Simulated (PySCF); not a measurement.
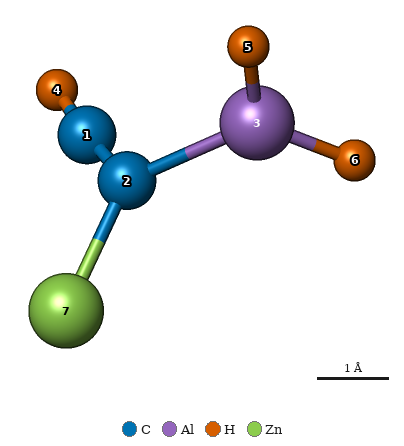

*The structure as given in the input (ball-and-stick view, seen at a tilt; atoms are numbered from 1 in the order of the input). Sticks mark near contacts.*

Bond lengths as drawn: Al–C 2.18 Å, Al–H 1.59 Å, C–C 1.24 Å, C–H 1.09 Å and C–Zn 2.14 Å.

Geometry relaxation, with input and output: C$_{2}$H$_{3}$AlZn (charge +2)

The run: geometry relaxation of C$_{2}$H$_{3}$AlZn, charge +2. Method and program: PBE0-D3(BJ)/def2-SVP geometry optimisation, gas phase (PySCF 2.14.0).

### Input
```
{"job": {"xc": "PBE0", "basis": "def2-SVP", "d3": "d3bj", "grid": 1, "kind": "geom"}, "charge": 2, "multiplicity": 1}
C      1.586630     0.453764     0.262900
C      0.845229    -0.229514    -0.451827
Al    -1.267940    -0.297409     0.071007
H      2.156979     1.076862     0.944715
H     -2.191742     0.882187    -0.451993
H     -1.795920    -1.527430     0.925405
Zn     1.683992    -1.276205    -2.120027
```

The first line tells a small driver script what to run in PySCF; the rest is the geometry in Å.

Launch command:
```bash
OMP_NUM_THREADS=1 python <driver script> task.json out
```

### The program's output
```
step   0  E = -2098.13204332  max force = 0.037413
step   1  E = -2098.14329534  max force = 0.018724
step   2  E = -2098.14805894  max force = 0.014191
step   3  E = -2098.14980280  max force = 0.009073
step   4  E = -2098.15124857  max force = 0.003013
step   5  E = -2098.15147048  max force = 0.003375
step   6  E = -2098.15170916  max force = 0.003673
step   7  E = -2098.15266229  max force = 0.004575
step   8  E = -2098.15312594  max force = 0.002889
step   9  E = -2098.15468516  max force = 0.008042
step  10  E = -2098.15696405  max force = 0.014694
step  11  E = -2098.15726063  max force = 0.012322
step  12  E = -2098.16011481  max force = 0.005521
step  13  E = -2098.16094230  max force = 0.002804
step  14  E = -2098.16133316  max force = 0.001993
step  15  E = -2098.16138617  max force = 0.001621
step  16  E = -2098.16141942  max force = 0.001405
step  17  E = -2098.16143635  max force = 0.000951
step  18  E = -2098.16145156  max force = 0.000347
step  19  E = -2098.16145421  max force = 0.000183
optimisation converged
```

### Trajectory as extended XYZ (Å, eV, eV/Å), 15 of the 20 frames kept, from step=0 to step=19
```
7
Properties=species:S:1:pos:R:3:forces:R:3 step=0 energy=-57093.08095
C     1.5866    0.4538    0.2629    0.3283   0.3415   0.3521
C     0.8452   -0.2295   -0.4518    0.1446  -1.4161  -1.9239
Al   -1.2679   -0.2974    0.0710   -1.2947   0.1138   0.4147
H     2.1570    1.0769    0.9447    0.1754   0.1797   0.1805
H    -2.1917    0.8822   -0.4520    0.6308   0.0083  -0.1760
H    -1.7959   -1.5274    0.9254    0.6543  -0.0562  -0.1858
Zn    1.6840   -1.2762   -2.1200   -0.6388   0.8290   1.3384
7
Properties=species:S:1:pos:R:3:forces:R:3 step=1 energy=-57093.38713
C     1.5408    0.4476    0.2494   -0.0755  -0.0309  -0.0159
C     0.8161   -0.2553   -0.4791    0.6898  -0.6462  -0.9531
Al   -1.2912   -0.3330    0.1085   -0.9628   0.2067   0.2514
H     2.0929    1.0900    0.9407    0.0283   0.0191   0.0127
H    -1.9954    0.9331   -0.5088    0.3131  -0.0604  -0.0750
H    -1.7582   -1.5767    0.9553    0.4463  -0.0372  -0.1320
Zn    1.6123   -1.2235   -2.0857   -0.4392   0.5489   0.9119
7
Properties=species:S:1:pos:R:3:forces:R:3 step=3 energy=-57093.56421
C     1.5187    0.4304    0.2358   -0.0761   0.0067   0.0261
C     0.8053   -0.2713   -0.5021    0.1806   0.1165   0.2295
Al   -1.3496   -0.3001    0.1461   -0.4665   0.0871   0.0146
H     2.0715    1.0714    0.9301   -0.0115  -0.0158  -0.0169
H    -1.9332    0.9618   -0.5615    0.0756   0.0576  -0.0069
H    -1.6295   -1.6195    0.9276    0.1930  -0.0696   0.0259
Zn    1.5342   -1.1903   -1.9958    0.1051  -0.1825  -0.2723
7
Properties=species:S:1:pos:R:3:forces:R:3 step=4 energy=-57093.60355
C     1.4877    0.4165    0.2366   -0.0281   0.0259   0.0155
C     0.8116   -0.2901   -0.5281    0.1549   0.0737   0.0584
Al   -1.4029   -0.2648    0.1496   -0.1137   0.0011   0.0035
H     2.0111    1.0590    0.9506   -0.0294  -0.0137  -0.0098
H    -1.9503    1.0186   -0.5427   -0.0029   0.0435   0.0081
H    -1.4929   -1.6158    0.9197    0.0046  -0.0392   0.0264
Zn    1.5529   -1.2410   -2.0055    0.0146  -0.0913  -0.1021
7
Properties=species:S:1:pos:R:3:forces:R:3 step=5 energy=-57093.60959
C     1.4756    0.4145    0.2314   -0.0557   0.0124   0.0011
C     0.8244   -0.3021   -0.5444    0.1736   0.0280  -0.0329
Al   -1.4163   -0.2570    0.1497   -0.0304  -0.0119   0.0335
H     1.9715    1.0652    0.9560   -0.0090   0.0007   0.0000
H    -1.9460    1.0514   -0.5126   -0.0088   0.0043   0.0148
H    -1.4620   -1.6169    0.9146   -0.0374  -0.0010  -0.0109
Zn    1.5700   -1.2727   -2.0145   -0.0323  -0.0325  -0.0056
7
Properties=species:S:1:pos:R:3:forces:R:3 step=7 energy=-57093.64202
C     1.4060    0.4348    0.1683   -0.2192  -0.0023  -0.0033
C     0.9394   -0.3854   -0.6290    0.2352  -0.0878  -0.1728
Al   -1.4296   -0.2102    0.2115    0.1345  -0.0313   0.0273
H     1.7136    1.1759    0.9061    0.0788   0.0323  -0.0040
H    -1.8143    1.2387   -0.2220   -0.0356  -0.0384   0.0457
H    -1.4549   -1.6742    0.7623   -0.0903   0.0458  -0.0605
Zn    1.6571   -1.4972   -2.0169   -0.1034   0.0816   0.1676
7
Properties=species:S:1:pos:R:3:forces:R:3 step=8 energy=-57093.65464
C     1.4002    0.4458    0.1616   -0.1485   0.0305   0.0082
C     0.9472   -0.3948   -0.6214    0.1467   0.0115  -0.0446
Al   -1.4174   -0.2118    0.2283    0.1032  -0.0188  -0.0423
H     1.7145    1.2064    0.8782    0.0296   0.0013  -0.0169
H    -1.7944    1.2433   -0.1805   -0.0288   0.0116   0.0636
H    -1.4903   -1.6946    0.7069   -0.0569  -0.0101  -0.0176
Zn    1.6575   -1.5120   -1.9930   -0.0452  -0.0259   0.0497
7
Properties=species:S:1:pos:R:3:forces:R:3 step=10 energy=-57093.75908
C     1.2186    0.5235    0.0408    0.1536   0.3607   0.0183
C     1.0691   -0.5176   -0.5979   -0.5851   0.5543   0.5816
Al   -1.2469   -0.2260    0.2797    0.0089   0.0902  -0.1132
H     1.4094    1.4723    0.5554   -0.1639  -0.1519   0.0213
H    -1.5350    1.2622    0.5947    0.1327   0.1896   0.1249
H    -1.7384   -1.6705    0.0383    0.1033  -0.2872  -0.0834
Zn    1.8405   -1.7614   -1.7307    0.3504  -0.7556  -0.5495
7
Properties=species:S:1:pos:R:3:forces:R:3 step=11 energy=-57093.76715
C     1.0707    0.5361   -0.0279    0.3958   0.4499  -0.0221
C     1.1277   -0.5596   -0.5853   -0.6336   0.4948   0.4644
Al   -1.1274   -0.2275    0.3134   -0.2836   0.0162  -0.1551
H     1.1407    1.5426    0.3996   -0.0169  -0.1732   0.0388
H    -1.3389    1.1210    1.0540    0.1148   0.1035   0.1434
H    -1.8012   -1.4510   -0.3537    0.1446  -0.2827  -0.0708
Zn    1.9456   -1.8792   -1.6199    0.2790  -0.6084  -0.3986
7
Properties=species:S:1:pos:R:3:forces:R:3 step=12 energy=-57093.84482
C     1.1745    0.5887    0.0100    0.1891  -0.0650  -0.1635
C     1.0776   -0.4909   -0.5780   -0.2839   0.0490   0.1822
Al   -1.2029   -0.2287    0.2568   -0.0149   0.1458  -0.1220
H     1.3491    1.5562    0.4859   -0.1661  -0.0178   0.0677
H    -1.4670    1.1528    0.9366    0.1408  -0.0295   0.0442
H    -1.7357   -1.5679   -0.3407    0.1486  -0.0780  -0.0017
Zn    1.8218   -1.9278   -1.5903   -0.0136  -0.0045  -0.0069
7
Properties=species:S:1:pos:R:3:forces:R:3 step=14 energy=-57093.87797
C     1.1582    0.5978    0.0073    0.0167   0.0093  -0.0140
C     1.0375   -0.4851   -0.5683   -0.0752  -0.1025  -0.0185
Al   -1.1895   -0.1900    0.1979    0.0845  -0.0279   0.0134
H     1.2835    1.5587    0.5083   -0.0003   0.0176   0.0093
H    -1.3862    1.1433    0.9821   -0.0017   0.0017  -0.0173
H    -1.6214   -1.5701   -0.3922   -0.0135   0.0197  -0.0112
Zn    1.7351   -1.9724   -1.5549   -0.0105   0.0819   0.0382
7
Properties=species:S:1:pos:R:3:forces:R:3 step=15 energy=-57093.87941
C     1.1545    0.5975    0.0049    0.0223   0.0125  -0.0108
C     1.0347   -0.4902   -0.5625   -0.0833  -0.0327   0.0108
Al   -1.1826   -0.1950    0.2054    0.0605  -0.0200  -0.0068
H     1.2784    1.5626    0.4993    0.0023   0.0033   0.0063
H    -1.3739    1.1377    0.9913   -0.0045   0.0019  -0.0051
H    -1.6277   -1.5617   -0.4052   -0.0106   0.0106   0.0004
Zn    1.7339   -1.9685   -1.5530    0.0132   0.0243   0.0051
7
Properties=species:S:1:pos:R:3:forces:R:3 step=16 energy=-57093.88032
C     1.1512    0.5967    0.0026    0.0246   0.0130  -0.0014
C     1.0262   -0.4941   -0.5585   -0.0722   0.0195   0.0231
Al   -1.1764   -0.2017    0.2133    0.0389  -0.0028  -0.0187
H     1.2769    1.5635    0.4939    0.0041  -0.0060   0.0000
H    -1.3583    1.1382    0.9886   -0.0115   0.0000   0.0086
H    -1.6354   -1.5610   -0.4019   -0.0119  -0.0031   0.0063
Zn    1.7331   -1.9592   -1.5578    0.0280  -0.0206  -0.0179
7
Properties=species:S:1:pos:R:3:forces:R:3 step=18 energy=-57093.88119
C     1.1529    0.5970   -0.0013    0.0165  -0.0004   0.0049
C     1.0084   -0.4933   -0.5606   -0.0108   0.0179   0.0035
Al   -1.1710   -0.2073    0.2163    0.0011   0.0067  -0.0077
H     1.2912    1.5612    0.4920   -0.0054  -0.0037  -0.0037
H    -1.3492    1.1350    0.9890   -0.0046  -0.0006   0.0094
H    -1.6516   -1.5643   -0.3879   -0.0051  -0.0066   0.0034
Zn    1.7366   -1.9459   -1.5673    0.0083  -0.0132  -0.0098
7
Properties=species:S:1:pos:R:3:forces:R:3 step=19 energy=-57093.88126
C     1.1544    0.5971   -0.0022    0.0094  -0.0027   0.0021
C     1.0066   -0.4918   -0.5635    0.0004   0.0044  -0.0013
Al   -1.1709   -0.2070    0.2154   -0.0040   0.0030  -0.0010
H     1.2937    1.5604    0.4925   -0.0043  -0.0005  -0.0019
H    -1.3495    1.1325    0.9934   -0.0006  -0.0004   0.0045
H    -1.6554   -1.5642   -0.3859   -0.0007  -0.0030   0.0008
Zn    1.7384   -1.9447   -1.5695   -0.0003  -0.0009  -0.0031
```

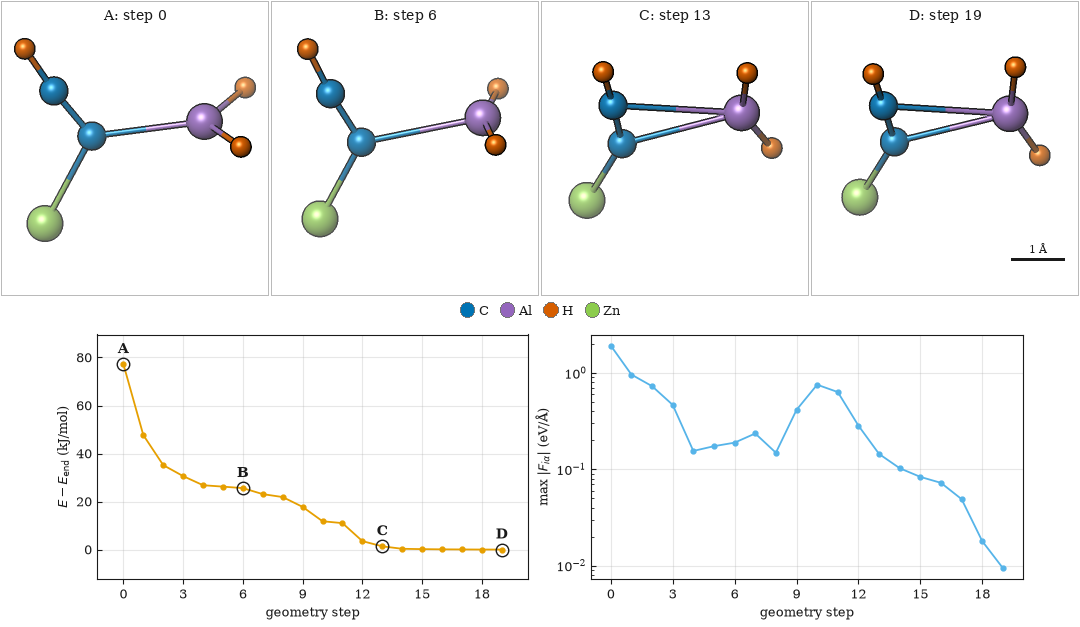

*Frames of the relaxation (ball-and-stick view, seen at a tilt) above the curves, on which the letters mark them (steps are counted from 0).*

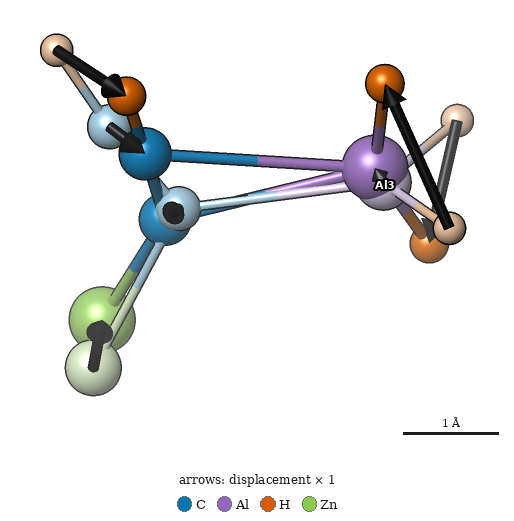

*Start (faint) and end (solid) with the displacements as black arrows, at true length (ball-and-stick view, seen at a tilt). The two geometries are laid on each other by the best rigid fit.*

H5 moves most after the best rigid fit: 1.67 Å. Largest moves by element: H 1.67 Å, Zn 0.90 Å, C 0.52 Å, Al 0.19 Å. Distances before and after: C1–Al3 2.958 → 2.470 Å, C2–Zn7 2.141 → 1.913 Å, C2–Al3 2.178 → 2.330 Å, Al3–H5 1.587 → 1.559 Å. Among the angles that change: C1–C2–Al3 117.4° → 81.5°, C1–C2–Zn7 119.1° → 149.7°, H5–Al3–H6 124.0° → 154.6°. The energy falls by 77.2 kJ/mol in 19 geometry steps. The largest force component goes from 1.9 to 0.0094 eV/Å. (Atoms are counted from 1 in the order of the input.)

### Results in brief

```csv
quantity,value
outcome,converged
total energy,−2098.161454 hartree
point group,Cs
hardware,"1 CPU thread, shared host"
wall time,61 s
peak memory,0.39 GiB
```

Hardware: one thread of Arm Neoverse V1. The machine was shared with other jobs.
